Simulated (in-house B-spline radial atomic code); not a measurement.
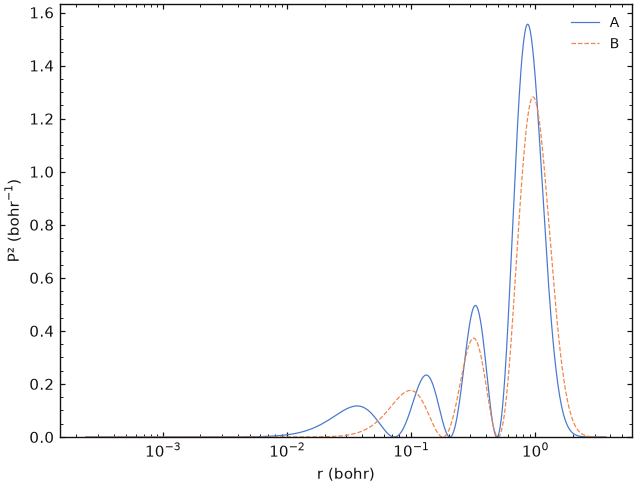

The polonium ion Po⁹⁺ in the configuration [Xe] 4f14 5d7 (high spin). Theory: non-relativistic LDA (Slater, VWN5), spin-polarised, spherical fractional occupations, point nucleus, basis-set limit (computed with an in-house B-spline radial code).

The plot shows the radial probability densities P² of 5d up and 5p up.

### Which curve belongs to which orbital?

A is 5p up; B is 5d up. 5p up: outer maximum at 0.866 bohr, ⟨r⟩ = 0.931 bohr, 3 nodes, eigenvalue −228.2 eV; 5d up: outer maximum at 0.959 bohr, ⟨r⟩ = 1.06 bohr, 2 nodes, eigenvalue −162.7 eV.

Cost: a run of the calculation behind this took 0.45 s (wall time) on one thread (processor not recorded).
